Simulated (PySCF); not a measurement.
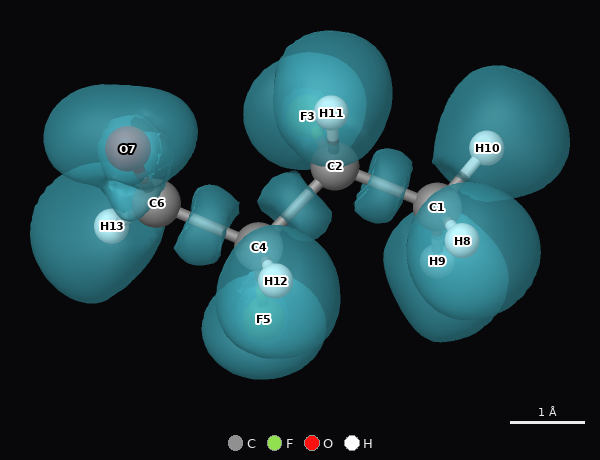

C₄H₆F₂O. Isosurface of the ELF at 0.75 (cyan), seen at a tilt. Only the valence region is drawn (cores and ρ < 0.01 e/Å³ removed).

Geometry: GFN2-xTB.

All numbers below come from PySCF 2.14.0, PBE0/pcSseg-1, SCF density, gas phase, non-relativistic.

```json
{"atom": "C", "x (Å)": "-1.7106", "y (Å)": "0.4395", "z (Å)": "-0.3210"}
{"atom": "C", "x (Å)": "-0.4142", "y (Å)": "0.2624", "z (Å)": "0.4493"}
{"atom": "F", "x (Å)": "-0.5994", "y (Å)": "-0.6760", "z (Å)": "1.4419"}
{"atom": "C", "x (Å)": "0.7497", "y (Å)": "-0.1944", "z (Å)": "-0.4539"}
{"atom": "F", "x (Å)": "0.3926", "y (Å)": "-1.3036", "z (Å)": "-1.1793"}
{"atom": "C", "x (Å)": "1.9743", "y (Å)": "-0.5042", "z (Å)": "0.3846"}
{"atom": "O", "x (Å)": "2.6008", "y (Å)": "0.3258", "z (Å)": "0.9726"}
{"atom": "H", "x (Å)": "-1.6068", "y (Å)": "1.2423", "z (Å)": "-1.0448"}
{"atom": "H", "x (Å)": "-1.9619", "y (Å)": "-0.4836", "z (Å)": "-0.8379"}
{"atom": "H", "x (Å)": "-2.5110", "y (Å)": "0.6823", "z (Å)": "0.3730"}
{"atom": "H", "x (Å)": "-0.1056", "y (Å)": "1.1853", "z (Å)": "0.9575"}
{"atom": "H", "x (Å)": "0.9694", "y (Å)": "0.6045", "z (Å)": "-1.1739"}
{"atom": "H", "x (Å)": "2.2182", "y (Å)": "-1.5797", "z (Å)": "0.4139"}
```

Question: Identify the bonds, lone pairs and shells in this picture.

Answer: The surface consists of three regions between bonded C–C atoms (shared pairs), six regions around hydrogen nuclei, two regions on F in which the atom's valence shell and bonds are merged and one region on O in which the atom's valence shell and bonds are merged.

Values along some short contacts:
C–O (1.19 Å): the ELF peaks at about 0.85 between the atoms; a multiple bond. C–F (1.37 Å): the ELF peaks at about 0.85 between the atoms: a polar covalent bond.

Cost: the PBE0/pcSseg-1 NMR shielding run behind this (13 atoms in its input) needed 16 s of wall time on one thread of Intel Xeon 6975P-C, with a peak memory of 0.72 GiB. The host was shared with other jobs, which can slow a run.
